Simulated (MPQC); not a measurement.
**NH3 (ammonia): levels of theory compared**

Aim: a comparison of 6 runs (HF/3-21G, HF/6-31+G*, B3LYP/6-31G*, PBE0/def2-SVP, PBE0/def2-SVPD, MP2/6-311G**) of NH3 (ammonia). 

The calculation is run with MPQC 2.3.1.

3 further runs of the same task are left out: 3 set aside as unsound or not needed.

**1. The system as given**

NH3 has 4 atoms, charge 0, and is taken as a singlet. SMILES: `N`. The coordinates come from a GFN2-xTB relaxation.

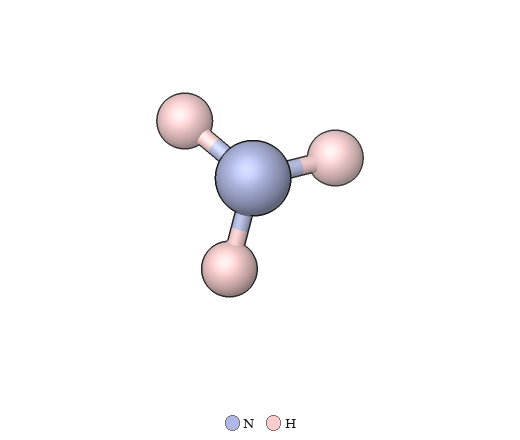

Viewed from a chosen angle; nitrogen light blue, hydrogen pink.

**2. Energy and gradient at HF/3-21G (run 1)**

The input, job.in:

```
% H3N
molecule<Molecule>: (
    symmetry = c1
    unit = angstrom
    { atoms geometry } = {
        N  [ -0.068160       0.242830       0.108060 ]
        H  [ 0.491930      -0.300470       0.753380 ]
        H  [ -0.891960      -0.300620      -0.118350 ]
        H  [ 0.468190       0.358250      -0.743090 ]
    }
)
basis<GaussianBasisSet>: (
    name = "3-21G"
    molecule = $:molecule
    basisdir = "."
    puream = yes
)
mpqc: (
    checkpoint = no
    savestate = no
    restart = no
    do_energy = yes
    do_gradient = yes
    optimize = no
    mole<CLHF>: (
        molecule = $:molecule
        basis = $:basis
        total_charge = 0
        memory = 1000000000
        print_evals = yes
        print_npa = yes
        maxiter = 120
        value_accuracy = 1e-08
        guess_wavefunction<CLHF>: (
            molecule = $:molecule
            total_charge = 0
            memory = 1000000000
            value_accuracy = 1e-3
            basis<GaussianBasisSet>: (
                name = "STO-3G"
                molecule = $:molecule
            )
        )
    )
)
```

The basis set 3-21G is read from a file made from the Basis Set Exchange's data (not shown).

On the command line:

```bash
$ mpqc job.in > job.out
```

Standard output:

```text
MPQC: Massively Parallel Quantum Chemistry
[...]
      CLSCF::init: total charge = 0
[...]
      nbasis = 8
[...]
      iter     1 energy =  -55.1938108034 delta = 5.96206e-01
[...]
  LUMO is     6   A =   0.268991
  total scf energy =  -55.8710328095
[...]
Value of the MolecularEnergy:  -55.8710328095
  Gradient of the MolecularEnergy:
      1   -0.0042790710
      2    0.0148477543
      3    0.0066952089
      4    0.0015886999
      5   -0.0050086854
      6   -0.0019838291
      7    0.0011119454
      8   -0.0049974295
      9   -0.0022556767
     10    0.0015784257
     11   -0.0048416395
     12   -0.0024557031
[...]
      symmetry = c1
[...]
```

Run time: 0.1 s. Hardware: 1 thread of Arm Neoverse V2, shared host.

**3. Energy and gradient at HF/6-31+G(d) (spherical functions) (run 2)**

The input, mol.in:

```
% H3N
molecule<Molecule>: (
   symmetry = c1
   unit = bohr
   { atoms geometry } = {
      N  [ -0.12880373 0.45888219 0.20420381 ]
      H  [ 0.92961297 -0.56780601 1.42368187 ]
      H  [ -1.68556011 -0.56808947 -0.22364909 ]
      H  [ 0.88475087 0.67699438 -1.40423659 ]
   }
)
basis<GaussianBasisSet>: (
   name = "6-31+G*"
   molecule = $:molecule
   basisdir = "."
   puream = yes
)
mpqc: (
   checkpoint = no
   savestate = no
   restart = no
   do_energy = yes
   do_gradient = yes
   optimize = no
   mole<CLHF>: (
      molecule = $:molecule
      basis = $:basis
      total_charge = 0
      memory = 1000000000
      print_evals = yes
      print_npa = yes
      maxiter = 120
      value_accuracy = 1e-08
      guess_wavefunction<CLHF>: (
         molecule = $:molecule
         total_charge = 0
         memory = 1000000000
         value_accuracy = 1e-3
         basis<GaussianBasisSet>: (
            name = "MINI (Huzinaga)"
            molecule = $:molecule
         )
      )
   )
)
```

The basis set 6-31+G* is read from a file made from the Basis Set Exchange's data (not shown).

On the command line:

```bash
$ mpqc mol.in > mol.out
```

Standard output:

```text
MPQC: Massively Parallel Quantum Chemistry
[...]
      CLSCF::init: total charge = 0
[...]
      nbasis = 8
[...]
      iter     1 energy =  -55.5042029970 delta = 6.02065e-01
[...]
  LUMO is     6   A =   0.114958
  total scf energy =  -56.1886935512
[...]
Value of the MolecularEnergy:  -56.1886935512
  Gradient of the MolecularEnergy:
      1   -0.0025359454
      2    0.0086133238
      3    0.0039260858
      4    0.0052265897
      5   -0.0049076095
      6    0.0060450002
      7   -0.0076978276
      8   -0.0048950264
      9   -0.0020704126
     10    0.0050071833
     11    0.0011893121
     12   -0.0079006733
[...]
      symmetry = c1
[...]
```

It took 0.16 s on 1 thread of Arm Neoverse V2, shared host.

Runs 3 to 5 aren't shown in full; the table further down has their settings and results.

**4. Energy and forces at MP2/6-311G(d,p) (run 6)**

The input, mol.in:

```
molecule<Molecule>: (
   symmetry = c1
   unit = bohr
   { atoms geometry } = {
      N  [ -0.12880373     0.45888219     0.20420381 ]
      H  [ 0.92961297    -0.56780601     1.42368187 ]
      H  [ -1.68556011    -0.56808947    -0.22364909 ]
      H  [ 0.88475087     0.67699438    -1.40423659 ]
   }
)
basis<GaussianBasisSet>: (
   name = "6-311G**"
   molecule = $:molecule
   basisdir = "."
   puream = yes
)
mpqc: (
   checkpoint = no
   savestate = no
   restart = no
   do_energy = yes
   do_gradient = yes
   optimize = no
   mole<MBPT2>: (
      molecule = $:molecule
      basis = $:basis
      memory = 1000000000
      method = mp
      nfzc = 1
      reference<CLHF>: (
         molecule = $:molecule
         basis = $:basis
         total_charge = 0
         memory = 1000000000
         print_evals = yes
         maxiter = 120
         value_accuracy = 1e-08
         guess_wavefunction<ExtendedHuckelWfn>: (
            molecule = $:molecule
            total_charge = 0
            multiplicity = 1
            basis<GaussianBasisSet>: (
               name = "STO-3G"
               molecule = $:molecule
            )
         )
      )
   )
)
```

The basis set 6-311G** is read from a file made from the Basis Set Exchange's data (not shown).

On the command line:

```bash
$ mpqc mol.in > mol.out
```

Standard output:

```text
MPQC: Massively Parallel Quantum Chemistry
[...]
  CLSCF::init: total charge = 0
[...]
  nbasis = 36
[...]
  iter     1 energy =  -55.7190932634 delta = 6.60273e-02
[...]
  LUMO is     6   A =   0.156791
  total scf energy =  -56.2100166911
[...]
  MP2 correlation energy [au]:         -0.198602689462
  MP2 energy [au]:                    -56.408619380593
[...]
Value of the MolecularEnergy:  -56.4086193806
  Gradient of the MolecularEnergy:
      1    0.0011407105
      2   -0.0044530057
      3   -0.0018947950
      4    0.0003811519
      5    0.0011367438
      6    0.0019051767
      7   -0.0018712546
      8    0.0011507375
      9    0.0005067468
     10    0.0003493922
     11    0.0021655244
     12   -0.0005171285
[...]
        symmetry = c1
[...]
```

It took 1.3 s on 1 thread of Arm Neoverse V2, shared host.

**5. All runs side by side**

```csv
run,level,starting guess,integration grid,energy (Eh),HOMO energy (eV),LUMO energy (eV),HOMO–LUMO gap (eV),wall time
1,HF/3-21G,STO-3G,–,-55.871033,-10.93,7.32,18.25,0.1 s
2,HF/6-31+G* (spherical functions),MINI (Huzinaga),–,-56.188694,-11.55,3.13,14.68,0.16 s
3,B3LYP/6-31G* (spherical functions),STO-2G,xfine,-56.546466,-6.71,2.26,8.97,2.2 s
4,PBE0/def2-SVP,MINI (Huzinaga),xfine,-56.440419,-7.04,1.95,9.00,3.9 s
5,PBE0/def2-SVPD,MINI (Huzinaga),xfine,-56.453431,-7.62,1.02,8.64,11 s
6,MP2/6-311G**,huckel STO-3G,–,-56.408619,-11.42,4.27,15.69,1.3 s
```

**6. Outcome**

| quantity | value |
| --- | --- |
| run 6: total energy | -56.40862 Eh |
| run 6: HOMO energy (Hartree–Fock orbitals) | -11.42 eV |
| run 6: LUMO energy (Hartree–Fock orbitals) | 4.27 eV |
| run 6: HOMO–LUMO gap (Hartree–Fock orbitals) | 15.69 eV |
| run 6: correlation energy (1 core orbital frozen) | -198.6 mEh |
| run 6: largest force on an atom | 0.256 eV/Å |

In words: Over runs 1, 2, 3, 4, 5 the HOMO–LUMO gap runs from 8.64 eV (PBE0/def2-SVPD) to 18.25 eV (HF/3-21G). The two ends differ in method and basis. Totals of different functionals can't be ranked against each other. All runs together took 18 s, the longest 11 s.
